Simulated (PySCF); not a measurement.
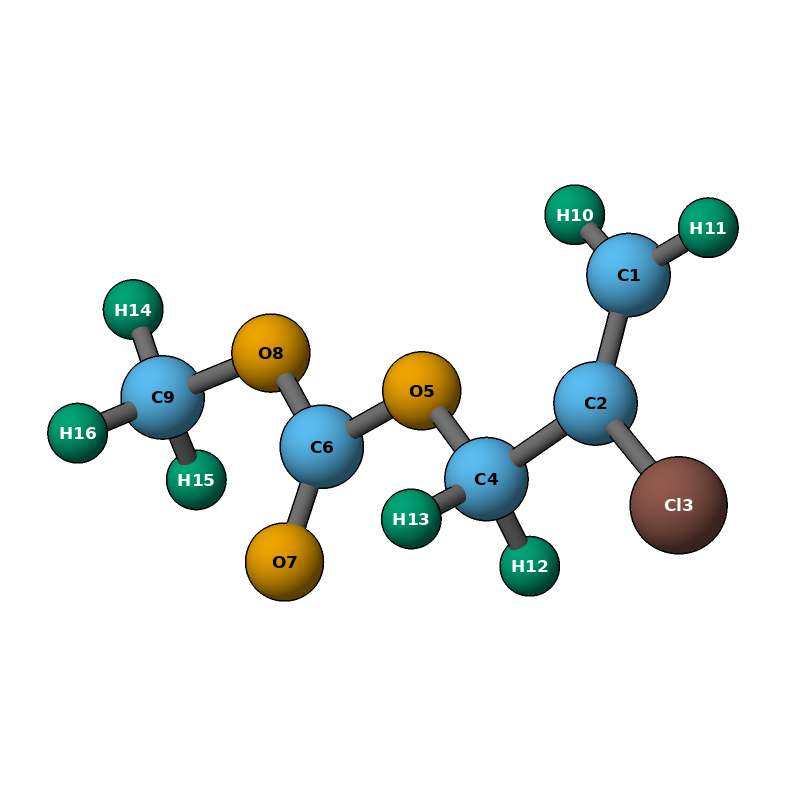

The geometry was computed by an optimisation with GFN2-xTB. No frequency run is at hand to confirm it as a minimum. Level of theory: GIAO PBE0/pcSseg-1 NMR shielding, non-relativistic, gas phase (PySCF 2.14.0). Principal shieldings σ11 ≤ σ22 ≤ σ33, span Ω = σ33 − σ11, skew κ = 3(σiso − σ22)/Ω.

Give the shielding tensors of the Cl atoms.

```json
{"atom": "Cl3", "σ11": "522.5", "σ22": "656.6", "σ33": "1003.5", "σiso": "727.5", "Ω": "481.0", "κ": "0.44"}
```

Shieldings and span in ppm.

The PBE0/pcSseg-1 NMR shielding run behind this (16 atoms in its input) needed 65 s on one thread of Arm Neoverse N1, with a peak memory of 0.85 GiB. The host was shared with other jobs.
